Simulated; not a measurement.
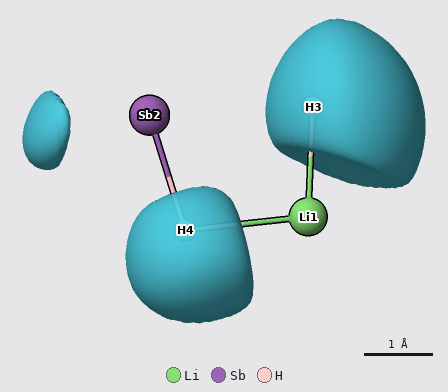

*H2LiSb (triplet). Isosurface of the electron localisation function at 0.8 (cyan), seen at a tilt. Only the valence region is drawn (cores and ρ < 0.01 e/Å³ removed).*

Geometry: PBE0-D3(BJ)/def2-SVP; core potentials replace the inner electrons of Sb.

The calculation used isolated molecule in a Gaussian basis; Kohn-Sham density functional theory, functional PBE0.

```xyz
4

Li   -1.1553   -1.1976    0.1261
Sb    1.2789    0.1172   -0.1872
H    -0.0829   -1.1552    1.3667
H    -0.1982   -0.2426   -1.1217
```

### Describe the localisation domains.

The ELF exceeds this value in two regions around hydrogen nuclei and one lobe on Sb, pointing away from the bonds (non-bonding electrons).

Values along some short contacts:
Li–H (1.64 Å): the ELF climbs to about 1 towards the hydrogen. Sb–H (1.78 Å): the ELF climbs to about 1 towards the hydrogen.

The run behind this (4 atoms in its input) needed 2.2 s of wall time on one thread of Intel Xeon 6975P-C (Granite Rapids). The host was shared with other jobs. The program was a development build.
